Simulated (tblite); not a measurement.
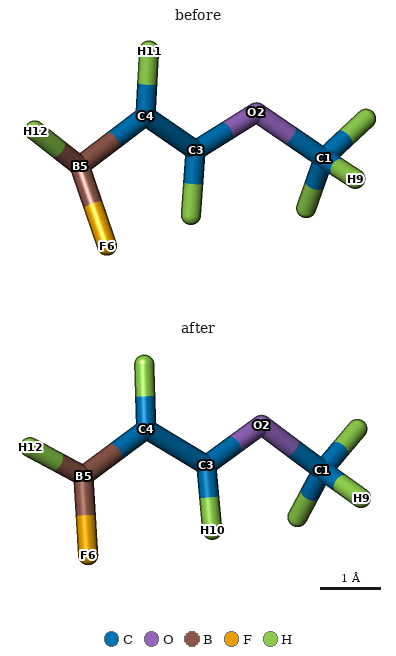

The structure of C3H6BFO before (top) and after (bottom) a relaxation, at one scale.

Style: stick. Shown at a tilt.

All numbers below come from GFN2-xTB geometry optimisation, gas phase in tblite. 

What changed between the two?

The atom that moves furthest after the best rigid fit is an H atom (0.50 Å). Largest moves by element: H 0.50 Å, F 0.41 Å, C 0.25 Å, O 0.20 Å, B 0.12 Å. Near-neighbour distances that change, for instance: B–F 1.461 → 1.330 Å, C–O 1.393 → 1.341 Å, C–C 1.296 → 1.344 Å, B–C 1.562 → 1.528 Å. Bond angles that change, for instance: C–B–H 116.9° → 124.9°, C–B–F 112.9° → 119.0°, F–B–H 120.5° → 116.1°. Groups turn about C–O by about 25°. The energy falls by 74.1 kJ/mol in 53 geometry steps.

Timing: the GFN2-xTB geometry optimisation behind this (12 atoms in its input) took 0.22 s of wall time on one thread of Arm Neoverse V1, with a peak memory of 0.18 GiB. The host was shared with other jobs, which can slow a run.
